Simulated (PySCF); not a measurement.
**Run report: C$_{4}$H$_{6}$F (charge +1), NMR shielding calculation**

The run: NMR shielding calculation of C$_{4}$H$_{6}$F, charge +1, SMILES C=C(F)[CH+]C. Method and program: GIAO PBE0/pcSseg-1 NMR shielding, non-relativistic, gas phase (PySCF 2.14.0).

The geometry comes from this level: PBE0-D3(BJ)/def2-SVP. Figures and captions count atoms from 1; the log counts them from 0 in places.

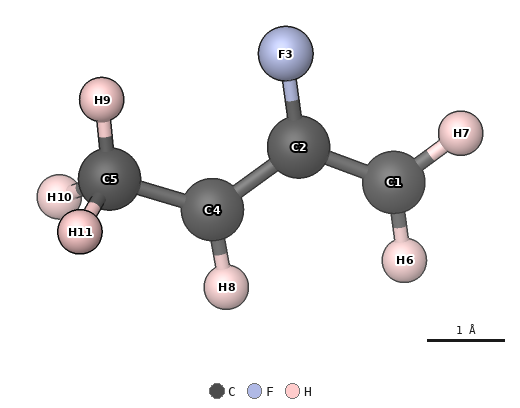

**Figure 1.** The structure as given in the input (ball-and-stick view, seen at a tilt; atoms are numbered from 1 in the order of the input). Bond lengths as drawn: C–C 1.37 to 1.44 Å, C–F 1.31 Å and C–H 1.09 to 1.11 Å.

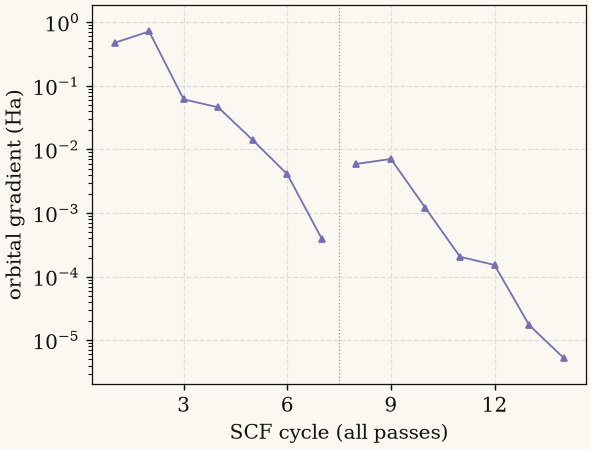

**Figure 2.** Convergence of the self-consistent field: orbital gradient against the SCF cycle. The dotted line marks the change from a coarse to the final integration grid. The first 7 cycles use a coarse grid, the final grid takes over at cycle 8, and the field converges after 14 cycles in all.

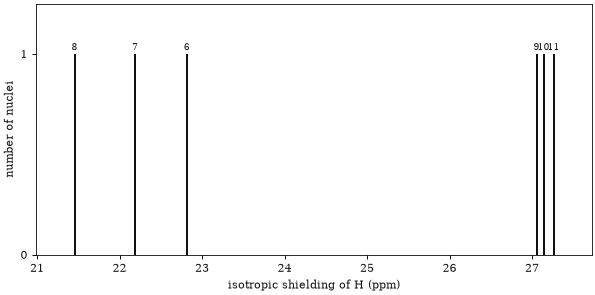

**Figure 3.** Isotropic shieldings of the hydrogen nuclei in this fixed geometry, labelled by atom number; shielding grows to the right, so chemical shift grows to the left. The least shielded is H8 (21.5 ppm), the most shielded H11 (27.3 ppm).

These pictures come from the run below.

## The input
```
{"job": {"kind": "nmr", "xc": "PBE0", "basis": "pcSseg-1", "pop": false}, "charge": 1, "multiplicity": 1}
C     -1.893819    -0.083458     0.937536
C     -0.692800     0.435255     0.539862
F     -0.441053     1.714094     0.672760
C      0.297809    -0.387198    -0.021778
C      1.585069     0.074388    -0.479704
H     -2.102240    -1.150620     0.825076
H     -2.662908     0.564168     1.373182
H      0.049550    -1.452041    -0.117028
H      1.772299     1.140698    -0.313078
H      2.381265    -0.558735    -0.036466
H      1.669463    -0.176398    -1.560806
```

The first line tells a small driver script what to run in PySCF; the rest is the geometry in Å.

Launched with:
```bash
OMP_NUM_THREADS=1 python <driver script> task.json out
```

## Output
```
coarse grid: 9152 points
cycle   1  E = -255.1349226339  dE =  8.411e-01  |g| = 4.759e-01  |ddm| = 2.807e+00
cycle   2  E = -255.0884416721  dE =  4.648e-02  |g| = 7.178e-01  |ddm| = 9.248e-01
cycle   3  E = -255.1799249462  dE = -9.148e-02  |g| = 6.145e-02  |ddm| = 5.355e-01
cycle   4  E = -255.1801091447  dE = -1.842e-04  |g| = 4.598e-02  |ddm| = 7.332e-02
cycle   5  E = -255.1806901047  dE = -5.810e-04  |g| = 1.405e-02  |ddm| = 4.493e-02
cycle   6  E = -255.1807377381  dE = -4.763e-05  |g| = 4.077e-03  |ddm| = 1.212e-02
cycle   7  E = -255.1807415632  dE = -3.825e-06  |g| = 3.920e-04  |ddm| = 3.901e-03
final grid: 88672 points
cycle   8  E = -255.2159644796  dE = -2.495e-05  |g| = 5.934e-03  |ddm| = 2.233e-02
cycle   9  E = -255.2159625979  dE =  1.882e-06  |g| = 7.089e-03  |ddm| = 8.984e-03
cycle  10  E = -255.2159728833  dE = -1.029e-05  |g| = 1.203e-03  |ddm| = 5.279e-03
cycle  11  E = -255.2159731235  dE = -2.402e-07  |g| = 2.057e-04  |ddm| = 9.697e-04
cycle  12  E = -255.2159731286  dE = -5.115e-09  |g| = 1.527e-04  |ddm| = 2.589e-04
cycle  13  E = -255.2159731352  dE = -6.645e-09  |g| = 1.739e-05  |ddm| = 1.248e-04
cycle  14  E = -255.2159731353  dE = -6.986e-11  |g| = 5.286e-06  |ddm| = 1.427e-05
converged SCF energy = -255.2159731353

GIAO shielding tensors (ppm)
atom      isotropic    diamagn.    paramagn.     s11        s22        s33       span
  0 C      -11.364     256.780    -268.145   -112.078    -72.280    150.265    262.343
  1 C        9.134     250.336    -241.201    -81.049     19.094     89.358    170.407
  2 F      267.128     473.015    -205.887    156.244    240.373    404.766    248.522
  3 C      -64.401     261.482    -325.884   -218.771   -114.173    139.740    358.511
  4 C      145.459     250.182    -104.724     99.803    154.323    182.250     82.447
  5 H       22.816      28.488      -5.672     17.765     23.634     27.048      9.283
  6 H       22.189      26.177      -3.989     17.847     22.385     26.333      8.486
  7 H       21.454      31.671     -10.217     14.559     22.297     27.505     12.946
  8 H       27.055      28.128      -1.073     22.957     27.521     30.687      7.730
  9 H       27.141      25.681       1.460     23.846     24.792     32.783      8.936
 10 H       27.261      26.035       1.227     23.939     24.686     33.159      9.220
```

## Summary

```tsv
quantity	value
outcome	converged
total energy	−255.215973 hartree
HOMO	−14.46 eV
LUMO	−9.74 eV
isotropic shielding, C	−64.4 to 145.5 ppm
isotropic shielding, F	267.1 ppm
isotropic shielding, H	21.5 to 27.3 ppm
hardware	1 CPU thread, shared host
wall time	6.8 s
peak memory	0.57 GiB
```

Hardware: one thread of Arm Neoverse V2. The machine was shared with other jobs.
